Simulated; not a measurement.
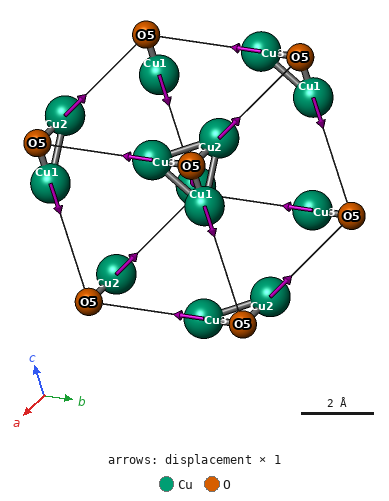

This is a relaxation of a crystal of Cu₄O (a generated structure, set up in I-43m) (coarse preliminary run). The starting structure is drawn; purple arrows show the displacements (the part carried along by the change of the cell is left out), at their true length.

The picture is a ball-and-stick view of the cell of the calculation, seen from a free direction.

Level of theory: DFT PBE, scalar-relativistic, plane waves, PAW.

Input
```yaml
crystal:
  lattice:
    - [-2.71692318, 2.71692318, 2.71692318]
    - [2.71692318, -2.71692318, 2.71692318]
    - [2.71692318, 2.71692318, -2.71692318]
  atoms:
    - { symbol: Cu, position: [0.0, 0.0, 0.74631286], spin: 1.0 }
    - { symbol: Cu, position: [0.74631286, 0.0, 0.0], spin: 1.0 }
    - { symbol: Cu, position: [0.0, 0.74631286, 0.0], spin: 1.0 }
    - { symbol: Cu, position: [0.25368714, 0.25368714, 0.25368714], spin: 1.0 }
    - { symbol: O, position: [0.0, 0.0, 0.0] }
basis:
  ecutwfc: 420
kpoints:
  mp_grid: { grid: [4, 4, 4] }
hamiltonian:
  xc: pbe
scf:
  occupations: { method: gaussian, width: 0.1 }
  lower_state_search: "off"
output:
  forces: true
  stress: true
  eigenvalues: true
  populations: true
magnetization:
  spin_polarized: true
relax:
  adjacent_minimum: "off"
  f_tol: 0.04
  max_steps: 70
  cell: { stress_tol: 0.4 }
```

Command:
```bash
dft run input.yaml --threads 1 --pin off --max-ram 2560MiB --backend cpu --events-out ev --progress --plain --runs-dir out
```

Atoms of which element are displaced furthest, and by how much?

Copper: up to 0.95 Å, against 0.00 Å for oxygen.

Describe the change and its energy.

The energy falls by 58.334 eV per cell of the calculation in 9 accepted moves (11 points after the start). Largest force component: 46 eV/Å at the start, 0.0021 eV/Å at the end. The pressure goes from 249.98 to −0.05 GPa. At 2 points the geometry stayed and the basis and grid were re-selected for the new cell (energy shift of 14.5 meV per cell of the calculation at most each time). The largest moves relative to the cell, 0.95 Å, are those of Cu1, Cu2, Cu3 and Cu4. Cu1 goes along −c. O stays in place. Cell: a = b = c 4.706 → 4.391 Å (−6.7 %). Volume −18.8 %. Near-neighbour distances that change, for instance: Cu1–Cu2 1.949 → 3.366 Å, Cu1–O5 3.512 → 2.329 Å, Cu1–O5 (another image) 1.194 → 2.061 Å, Cu1–Cu2 (another image) 3.311 → 2.544 Å. New near contacts form: Cu1–O5 (3.51 → 2.33 Å), Cu2–O5 (3.51 → 2.33 Å), Cu3–O5 (3.51 → 2.33 Å), Cu4–O5 (3.51 → 2.33 Å). Near contacts open: Cu1–Cu2 (1.95 → 3.37 Å), Cu1–Cu3 (1.95 → 3.37 Å), Cu1–Cu4 (1.95 → 3.37 Å), Cu2–Cu3 (1.95 → 3.37 Å). The space group stays I-43m (No. 217). The program noted that the starting moments weren't kept. Cost: 66 s on 1 thread of Intel(R) Xeon(R) 6975P-C (Granite Rapids) (shared host), peak memory 0.4 GiB.
